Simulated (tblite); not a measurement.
# Geometry relaxation of C2H7FO2Si2 (part 1 of 2)

The run: geometry relaxation of C2H7FO2Si2. Method and program: GFN2-xTB geometry optimisation, gas phase (tblite 0.8.0).

It belongs to a series of runs on one base structure; here: C replaced by Si.

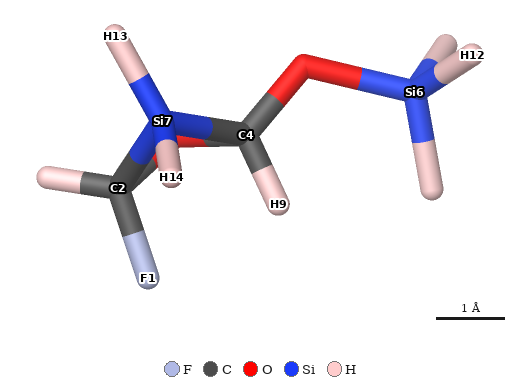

Figure 1. The starting structure (stick view, seen at a tilt; atoms are numbered from 1 in the order of the input).

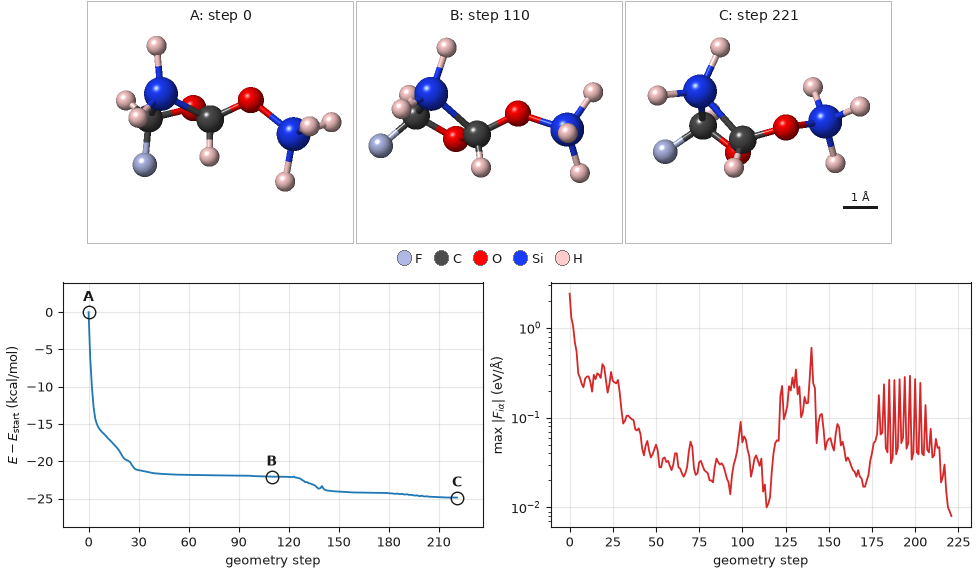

Figure 2. Frames of the relaxation (ball-and-stick view, seen at a tilt) above the curves, on which the letters mark them (steps are counted from 0).

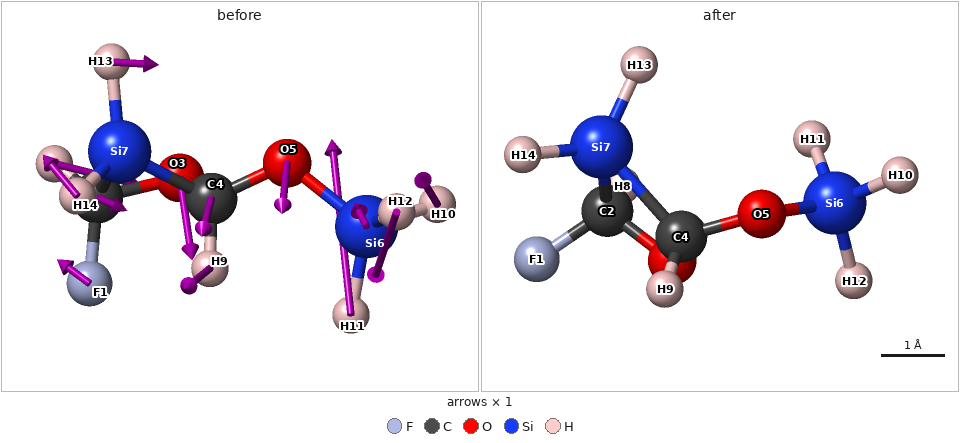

Figure 3. Before (left) and after (right) the relaxation, at one scale (ball-and-stick view, seen at a tilt). The pink arrows give the displacements, at true length. After 221 geometry steps the energy has fallen by 24.9 kcal/mol. Largest force component: 2.4 eV/Å at the start, 0.008 eV/Å at the end. H11 moves most after the best rigid fit: 3.10 Å. By element the largest moves are H 3.10 Å, O 1.57 Å, C 1.12 Å, F 0.68 Å, Si 0.66 Å. Among the contacts that change: C4–Si7 1.833 → 1.943 Å, C2–Si7 1.855 → 1.940 Å, O5–Si6 1.688 → 1.633 Å, O3–C4 1.396 → 1.434 Å. Among the angles that change: C2–O3–C4 93.0° → 104.1°, F1–C2–H8 115.5° → 105.1°, O5–Si6–H10 107.0° → 97.1°. (Atoms are counted from 1 in the order of the input.)

The input that produced these results follows, with the program's output.

### Input file
```
{"job": {"kind": "relax", "xc": "GFN2-xTB", "basis": "xTB"}, "charge": 0, "multiplicity": 1}
F     -2.009500    -0.345700     1.622400
C     -2.058500    -0.470400     0.238700
O     -0.918200    -1.207800    -0.161600
C     -0.068600    -0.108000    -0.027600
O      1.071700    -0.310800    -0.735600
Si     2.533700    -0.170600     0.096400
Si    -1.382500     0.964800    -0.722200
H     -2.950000    -0.939500    -0.155100
H      0.082100     0.114800     1.069700
H      3.353900    -1.347100    -0.267800
H      2.404800    -0.232800     1.558600
H      3.320100     1.009000    -0.345100
H     -1.703700     0.831400    -2.126200
H     -1.676000     2.212300    -0.066800
```

The first line tells a small driver script what to run in tblite; the rest is the geometry in Å.

Command:
```bash
OMP_NUM_THREADS=1 python <driver script> task.json out
```

### Log
```
step      E/eV     max force
  0    -657.48849    2.778
  1    -657.75710    1.519
  2    -657.92222    1.195
  3    -658.04015    0.854
  4    -658.10752    0.689
  5    -658.14000    0.355
  6    -658.15976    0.358
  7    -658.17398    0.302
  8    -658.18453    0.264
  9    -658.19368    0.311
 10    -658.20379    0.337
 11    -658.21531    0.377
 12    -658.22557    0.326
 13    -658.23452    0.280
 14    -658.24470    0.310
 15    -658.25605    0.281
 16    -658.26649    0.313
 17    -658.27639    0.300
 18    -658.28835    0.312
 19    -658.30370    0.475
 20    -658.32104    0.488
 21    -658.33597    0.303
 22    -658.34466    0.202
 23    -658.34927    0.239
 24    -658.35395    0.357
 25    -658.36123    0.343
 26    -658.37786    0.293
 27    -658.39140    0.286
 28    -658.40114    0.295
 29    -658.40473    0.241
 30    -658.40721    0.142
 31    -658.40860    0.100
 32    -658.41069    0.122
 33    -658.41226    0.134
 34    -658.41447    0.107
 35    -658.41676    0.110
 36    -658.41940    0.112
 37    -658.42172    0.113
 38    -658.42343    0.085
 39    -658.42475    0.074
 40    -658.42563    0.099
 41    -658.42667    0.094
 42    -658.42746    0.059
 43    -658.42857    0.049
 44    -658.42898    0.050
 45    -658.42958    0.056
 46    -658.43010    0.049
 47    -658.43084    0.043
 48    -658.43152    0.053
 49    -658.43205    0.045
 50    -658.43243    0.051
 51    -658.43272    0.044
 52    -658.43293    0.033
 53    -658.43316    0.031
 54    -658.43341    0.040
 55    -658.43365    0.038
 56    -658.43386    0.034
 57    -658.43401    0.034
 58    -658.43412    0.031
 59    -658.43428    0.029
 60    -658.43447    0.041
 61    -658.43469    0.052
 62    -658.43488    0.048
 63    -658.43506    0.031
 64    -658.43525    0.031
 65    -658.43545    0.033
 66    -658.43560    0.031
 67    -658.43571    0.026
 68    -658.43583    0.032
 69    -658.43602    0.045
 70    -658.43629    0.069
 71    -658.43658    0.064
 72    -658.43676    0.035
 73    -658.43685    0.031
 74    -658.43691    0.029
 75    -658.43700    0.043
 76    -658.43714    0.047
 77    -658.43734    0.038
 78    -658.43747    0.032
 79    -658.43756    0.028
 80    -658.43764    0.029
 81    -658.43773    0.024
 82    -658.43782    0.024
 83    -658.43789    0.023
 84    -658.43796    0.029
 85    -658.43805    0.037
 86    -658.43818    0.034
 87    -658.43834    0.041
 88    -658.43852    0.043
 89    -658.43868    0.039
 90    -658.43880    0.029
 91    -658.43892    0.028
 92    -658.43902    0.025
 93    -658.43910    0.020
 94    -658.43918    0.024
 95    -658.43930    0.031
 96    -658.43949    0.038
 97    -658.43986    0.046
 98    -658.44050    0.074
 99    -658.44122    0.111
100    -658.44178    0.073
101    -658.44193    0.069
102    -658.44243    0.057
103    -658.44263    0.047
104    -658.44287    0.041
105    -658.44350    0.028
106    -658.44368    0.033
107    -658.44400    0.040
108    -658.44425    0.047
109    -658.44456    0.045
110    -658.44480    0.041
111    -658.44486    0.040
112    -658.44499    0.017
113    -658.44503    0.027
114    -658.44506    0.013
115    -658.44511    0.015
116    -658.44516    0.019
117    -658.44529    0.032
118    -658.44550    0.045
119    -658.44588    0.053
120    -658.44646    0.059
121    -658.44736    0.077
122    -658.44757    0.227
123    -658.44469    0.264
124    -658.44953    0.112
125    -658.45051    0.149
126    -658.45371    0.158
127    -658.45589    0.250
128    -658.46365    0.213
129    -658.46883    0.412
130    -658.47721    0.300
131    -658.47599    0.409
132    -658.48286    0.225
133    -658.48441    0.277
134    -658.48912    0.126
135    -658.49193    0.146
136    -658.49765    0.190
137    -658.50698    0.169
138    -658.51499    0.159
139    -658.51220    0.348
140    -658.49927    0.765
141    -658.51602    0.286
142    -658.52184    0.236
143    -658.52519    0.069
144    -658.52635    0.090
145    -658.52815    0.118
146    -658.52924    0.130
147    -658.52975    0.079
148    -658.53027    0.056
149    -658.53070    0.057
150    -658.53125    0.063
151    -658.53199    0.063
152    -658.53236    0.057
153    -658.53301    0.056
154    -658.53362    0.068
155    -658.53427    0.086
156    -658.53500    0.081
157    -658.53581    0.064
158    -658.53645    0.060
159    -658.53682    0.053
160    -658.53704    0.037
161    -658.53723    0.038
162    -658.53744    0.037
163    -658.53755    0.031
164    -658.53761    0.027
165    -658.53767    0.026
166    -658.53775    0.029
167    -658.53788    0.036
168    -658.53800    0.033
169    -658.53811    0.021
170    -658.53821    0.021
171    -658.53830    0.022
172    -658.53839    0.027
173    -658.53850    0.027
174    -658.53863    0.039
175    -658.53882    0.055
176    -658.53911    0.067
177    -658.53952    0.073
178    -658.54012    0.080
179    -658.53930    0.186
180    -658.54136    0.090
181    -658.54215    0.082
182    -658.54170    0.253
183    -658.54398    0.054
184    -658.54491    0.046
185    -658.54273    0.296
186    -658.54598    0.037
187    -658.54664    0.049
188    -658.54459    0.302
189    -658.54785    0.053
190    -658.54859    0.068
191    -658.54679    0.312
192    -658.55031    0.071
193    -658.55127    0.077
194    -658.55071    0.306
195    -658.55382    0.055
196    -658.55496    0.060
197    -658.55335    0.309
198    -658.55712    0.041
199    -658.55804    0.043
200    -658.55509    0.282
201    -658.55945    0.046
202    -658.56012    0.041
203    -658.55842    0.257
204    -658.56125    0.044
205    -658.56173    0.044
206    -658.56182    0.144
207    -658.56282    0.050
208    -658.56318    0.050
209    -658.56421    0.077
210    -658.56476    0.040
211    -658.56518    0.044
212    -658.56547    0.062
213    -658.56575    0.047
214    -658.56591    0.063
215    -658.56609    0.021
216    -658.56618    0.023
217    -658.56623    0.032
218    -658.56629    0.016
219    -658.56634    0.012
220    -658.56636    0.011
221    -658.56637    0.009
```

### Trajectory as extended XYZ (Å, eV, eV/Å), 15 of the 222 frames kept, from step=0 to step=221
```
14
Properties=species:S:1:pos:R:3:forces:R:3 step=0 energy=-657.48849
F    -2.0095   -0.3457    1.6224   -0.7920  -0.1720  -0.5050
C    -2.0585   -0.4704    0.2387   -0.6410  -1.2480  -0.0370
O    -0.9182   -1.2078   -0.1616   -1.0290  -0.4840   0.6410
C    -0.0686   -0.1080   -0.0276    2.0240   0.0320   0.5330
O     1.0717   -0.3108   -0.7356    2.3250   0.2620   1.1580
Si    2.5337   -0.1706    0.0964    0.3550  -0.6360  -0.8620
Si   -1.3825    0.9648   -0.7222   -1.0610   2.4100  -0.8860
H    -2.9500   -0.9395   -0.1551   -0.4320  -0.5510   0.8480
H     0.0821    0.1148    1.0697    0.3170  -0.3250  -0.7460
H     3.3539   -1.3471   -0.2678   -0.3550   0.1770  -0.0710
H     2.4048   -0.2328    1.5586   -0.2350   0.2030  -0.1910
H     3.3201    1.0090   -0.3451   -0.5720  -0.1140   0.1130
H    -1.7037    0.8314   -2.1262    0.1110  -0.1260  -0.0770
H    -1.6760    2.2123   -0.0668   -0.0150   0.5730   0.0810
14
Properties=species:S:1:pos:R:3:forces:R:3 step=16 energy=-658.26649
F    -2.3612   -0.3064    1.5231   -0.1460  -0.0310  -0.0310
C    -2.1272   -0.5624    0.1699   -0.0350  -0.0250   0.0210
O    -0.8970   -1.2018    0.0446   -0.2030   0.0160  -0.0110
C    -0.0313   -0.0635    0.0452    0.2500   0.0190   0.0930
O     1.1368   -0.3187   -0.6235    0.2130   0.0580   0.0360
Si    2.6255   -0.2522    0.0478    0.1180   0.0210  -0.0900
Si   -1.4408    1.0526   -0.6774   -0.0670   0.0390  -0.0900
H    -2.9307   -1.2305   -0.1495   -0.0450   0.1060  -0.0260
H     0.1894    0.1680    1.0961   -0.0050   0.1520   0.1060
H     3.3564   -1.4291   -0.3970   -0.1090   0.0120  -0.0700
H     2.5186   -0.1916    1.5023   -0.0270  -0.0820   0.1180
H     3.2368    1.0106   -0.3644   -0.0030   0.0400  -0.1330
H    -1.6048    0.9319   -2.1253    0.0580  -0.0110   0.0980
H    -1.6711    2.3927   -0.1141    0.0010  -0.3120  -0.0210
14
Properties=species:S:1:pos:R:3:forces:R:3 step=32 energy=-658.41069
F    -2.9467   -0.3074    1.2369    0.0760  -0.0260  -0.0920
C    -2.1600   -0.5935    0.1222    0.0190  -0.0190   0.0500
O    -0.9112   -1.0659    0.5344   -0.0810   0.0210   0.0000
C    -0.0359    0.0497    0.3242    0.0280  -0.0090   0.0070
O     1.0777   -0.3454   -0.3877    0.0040   0.0160   0.0380
Si    2.6627   -0.2799   -0.0283   -0.0010  -0.0130  -0.0410
Si   -1.4055    1.0131   -0.6572    0.0260   0.0350  -0.0150
H    -2.7128   -1.3627   -0.4301    0.0250   0.0370   0.0570
H     0.2551    0.4626    1.3011    0.0390  -0.0270  -0.0120
H     3.1948   -1.4404   -0.7243   -0.0410  -0.0240   0.0150
H     2.8862   -0.2982    1.4186   -0.0090  -0.0130  -0.0260
H     3.2117    0.9655   -0.5779   -0.0600   0.0360   0.0300
H    -1.3040    0.9283   -2.1095    0.0310   0.0230   0.0510
H    -1.8128    2.2737   -0.0447   -0.0570  -0.0370  -0.0610
14
Properties=species:S:1:pos:R:3:forces:R:3 step=47 energy=-658.43084
F    -3.0927   -0.3058    1.0674    0.0050  -0.0010  -0.0080
C    -2.1304   -0.5961    0.1096    0.0080   0.0070  -0.0240
O    -0.9411   -0.9669    0.7422   -0.0130  -0.0280   0.0280
C    -0.0362    0.0975    0.4528   -0.0110  -0.0040   0.0150
O     1.0264   -0.3928   -0.2848   -0.0260   0.0080  -0.0200
Si    2.6325   -0.3014   -0.0776   -0.0170  -0.0040   0.0110
Si   -1.3587    1.0165   -0.6367    0.0190  -0.0360  -0.0130
H    -2.5496   -1.4192   -0.4786   -0.0010  -0.0140   0.0200
H     0.3220    0.5318    1.3940   -0.0160   0.0350  -0.0050
H     3.0599   -1.4493   -0.8569    0.0250  -0.0060  -0.0340
H     3.0247   -0.3769    1.3315   -0.0290   0.0080  -0.0160
H     3.0893    0.9823   -0.6231    0.0120   0.0110   0.0150
H    -1.0695    0.9599   -2.0636    0.0100   0.0000   0.0210
H    -1.9773    2.2200   -0.0985    0.0340   0.0240   0.0090
```

The GFN2-xTB geometry optimisation behind this (14 atoms in its input) took 1.2 s on one thread of Arm Neoverse V2, with a peak memory of 0.18 GiB. The host was shared with other jobs, which can slow a run.
